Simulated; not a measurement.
# Calculations on C3H11FSi2

Part 1: Relaxation

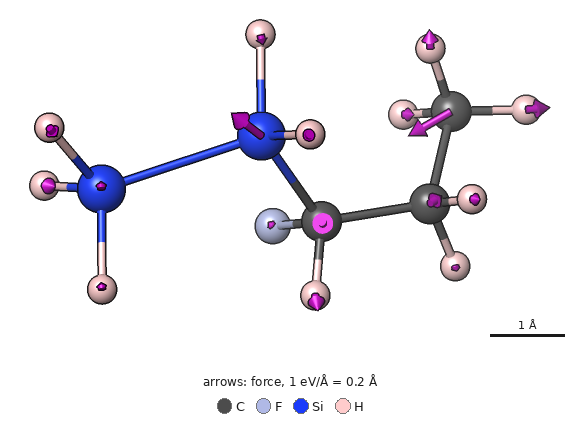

Starting geometry of C$_{3}$H$_{11}$FSi$_{2}$ with the computed forces as purple arrows. The picture is a ball-and-stick view, seen at a tilt.

The run was meant to prepare an end point of a later path (torsion) calculation, from a guessed geometry; whether the relaxed structure still is that end point isn't judged here.

These are results of RKS CAM-B3LYP/STO-3G, not measurements.

Input file:
```yaml
crystal:
  periodic: [false, false, false]
  atoms:
    - { symbol: C, position_ang: [1.7212, -1.9068, -0.1371] }
    - { symbol: C, position_ang: [1.2634, -0.7401, -1.0953] }
    - { symbol: C, position_ang: [0.4615, 0.402, -0.4345] }
    - { symbol: F, position_ang: [1.3161, 0.8672, 0.6243] }
    - { symbol: Si, position_ang: [-1.2266, 0.0462, 0.1694] }
    - { symbol: Si, position_ang: [-2.0781, 2.0149, 1.0707] }
    - { symbol: H, position_ang: [2.3205, -2.5883, -0.6765] }
    - { symbol: H, position_ang: [0.8407, -2.3776, 0.2373] }
    - { symbol: H, position_ang: [2.2582, -1.4608, 0.7373] }
    - { symbol: H, position_ang: [2.1914, -0.3164, -1.4925] }
    - { symbol: H, position_ang: [0.6821, -1.1518, -1.9098] }
    - { symbol: H, position_ang: [0.4555, 1.2357, -1.1205] }
    - { symbol: H, position_ang: [-1.2911, -1.0141, 1.1849] }
    - { symbol: H, position_ang: [-2.1047, -0.3875, -0.9345] }
    - { symbol: H, position_ang: [-2.037, 3.0666, 0.056] }
    - { symbol: H, position_ang: [-3.4909, 1.841, 1.4938] }
    - { symbol: H, position_ang: [-1.3013, 2.4695, 2.2673] }
basis:
  gaussian: { orbitals: STO-3G }
hamiltonian:
  xc: cam_b3lyp
relax:
  f_tol: 0.015
  max_steps: 40
```

Launched with:
```bash
dft run input.yaml --threads 1 --pin off --max-ram 2048MiB --backend cpu --events-out ev --progress --plain --runs-dir out
```

Is this structure relaxed? If not, where do the atoms go?

It isn't relaxed: the largest force vector, on C1, is 3.47 eV/Å. The final displacements have little in common with the starting forces (cosine between the two patterns 0.27). The largest move after the best rigid fit is that of H14, 0.17 Å. Largest moves by element: H 0.17 Å, F 0.16 Å, C 0.15 Å, Si 0.09 Å. Among the contacts that change: C3–Si5 1.828 → 1.916 Å, Si5–Si6 2.327 → 2.246 Å, Si6–H17 1.497 → 1.438 Å, Si6–H16 1.485 → 1.439 Å. Among the angles between lasting bonds that change: F4–C3–H12 102.8° → 108.2°, C2–C3–Si5 118.5° → 113.2°, C2–C3–F4 104.2° → 109.1°. The energy falls by 50.5 kJ/mol in 6 accepted moves (7 points after the start). The largest force component goes from 3.2 to 0.0049 eV/Å. The line search rejected the trial step at point 4 of the run, counted from 0.

Limits of the set-up: STO-3G is a minimal basis, so the numbers are rough.

Part 2: Relaxation

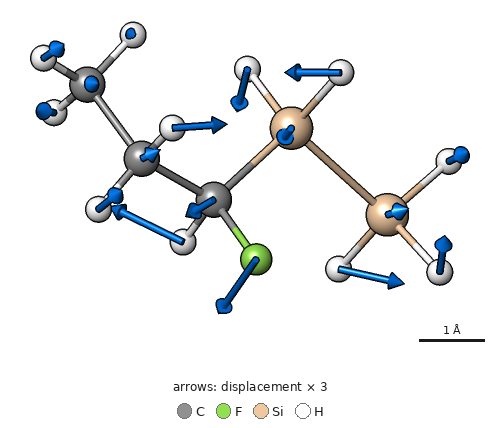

A relaxation of C₃H₁₁FSi₂. The starting structure is drawn; blue arrows show the displacements, magnified 3 times. The two geometries are superimposed by the best rigid fit.

A ball-and-stick model, seen at a tilt.

The run was meant to prepare an end point of a later path (torsion) calculation, from a guessed geometry; whether the relaxed structure still is that end point isn't judged here.

Theory: RKS CAM-B3LYP/STO-3G. (no spin polarisation; force threshold 0.015 eV/Å; at most 40 steps)

Q: What happened in the run?

A: The largest move after the best rigid fit is that of the F atom, 0.54 Å. By element the largest moves are F 0.54 Å, H 0.47 Å, C 0.23 Å, Si 0.21 Å. Some distances before and after: C–Si 1.828 → 1.916 Å, Si–Si 2.327 → 2.246 Å, H–Si 1.497 → 1.438 Å, C–H 1.056 → 1.097 Å. Among the angles between lasting bonds that change: C–C–Si 118.5° → 113.0°, C–Si–H 114.2° → 108.7°, F–C–H 102.8° → 108.2°. Among other motions, groups turn about C–Si by about 25°. Over 14 geometry steps the energy falls by 0.539 eV. Largest force component: 3.2 eV/Å at the start, 0.0077 eV/Å at the end. The forces were under the threshold at step 6 (counted from 0), but the run went on from there.

Limits of the set-up: STO-3G is a minimal basis, so the numbers are rough.

Part 3: Path

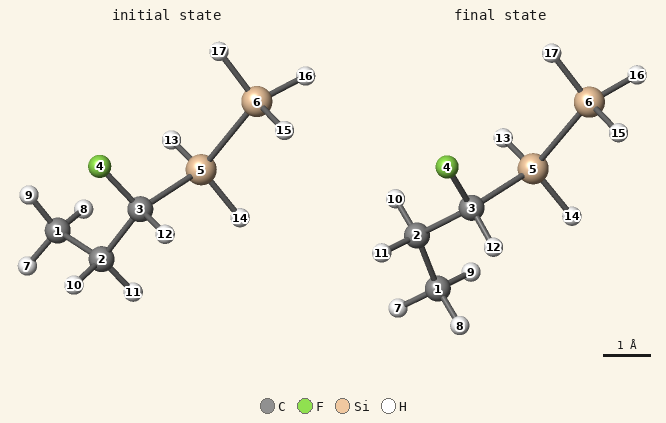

The two relaxed end points of a path for C₃H₁₁FSi₂. Style: ball-and-stick. Shown from a free direction.

These are results of RKS CAM-B3LYP/STO-3G, not measurements.

Set-up: 5 movable images; climbing image; force threshold 0.05 eV/Å; iteration limit 53.

Start:
```xyz
17

C     1.6215   -1.8774   -0.1059
C     1.2753   -0.7559   -1.1158
C     0.5911    0.4869   -0.4332
F     1.4335    0.9726    0.5935
Si   -1.1821    0.1236    0.1952
Si   -2.1212    1.9562    1.0916
H     2.2084   -2.6659   -0.5926
H     0.7138   -2.3297    0.3110
H     2.2118   -1.4630    0.7212
H     2.2033   -0.4173   -1.6017
H     0.6140   -1.1439   -1.9049
H     0.5140    1.2719   -1.2213
H    -1.1428   -0.9478    1.1557
H    -1.9417   -0.3376   -0.9385
H    -2.1115    3.0484    0.1554
H    -3.4891    1.7012    1.4574
H    -1.4175    2.3772    2.2733
```

End:
```xyz
17

C     1.1928   -2.0193   -0.8760
C     1.6669   -0.6251   -0.3966
C     0.5421    0.4690   -0.5009
F     1.1134    1.7390   -0.2494
Si   -0.9477    0.1217    0.6536
Si   -2.1215    1.9981    1.0365
H     2.0208   -2.7378   -0.8364
H     0.8295   -1.9693   -1.9105
H     0.3803   -2.3989   -0.2440
H     2.0209   -0.6921    0.6431
H     2.5203   -0.3010   -1.0125
H     0.1778    0.4545   -1.5543
H    -0.4559   -0.4379    1.8865
H    -1.7753   -0.8760    0.0253
H    -2.5937    2.5715   -0.1954
H    -3.2679    1.7186    1.8599
H    -1.3219    2.9848    1.7115
```

Q: Predict the minimum-energy path and its barrier.

A: The highest point, image 3, lies 3.39 kcal/mol above the start and 3.49 kcal/mol above the end; the end is at −0.11 kcal/mol relative to the start. The motion is a rotation about the C2–C3 bond by about 130°. No bond forms or breaks between the ends. Among the angles between lasting bonds that change up to the highest image: C1–C2–C3 112.7° → 116.9°, C2–C3–Si5 113.2° → 116.7°. The band converged in 5 iterations, with a climbing image at the top.

Energies of the converged images:

| image | path (Å) | E (kcal/mol) |
| --- | --- | --- |
| 0 | 0.00 | 0.00 |
| 1 | 1.07 | 0.51 |
| 2 | 2.14 | 2.12 |
| 3 | 3.21 | 3.39 |
| 4 | 4.15 | 2.45 |
| 5 | 5.10 | 0.61 |
| 6 | 6.05 | -0.11 |

The geometry at the top of the path:

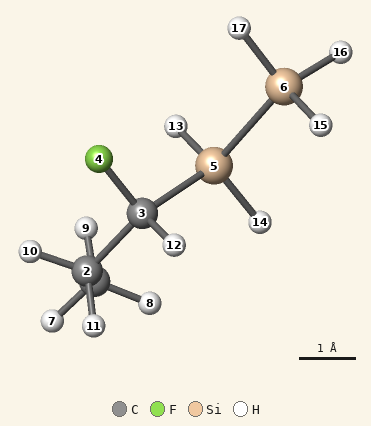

Limits of the set-up: STO-3G is a minimal basis, so the numbers are rough.

Wall times: CAM-B3LYP/STO-3G relaxation (2 runs, 17 atoms), 38 to 66 s each; CAM-B3LYP/STO-3G path search (17 atoms), 2.1 min; CAM-B3LYP/STO-3G vibrational analysis, 5.1 min. They ran on one thread of Arm Neoverse V2. The times give a sense of scale, and aren't a controlled comparison. The hosts were shared with other jobs. The program was a development build.
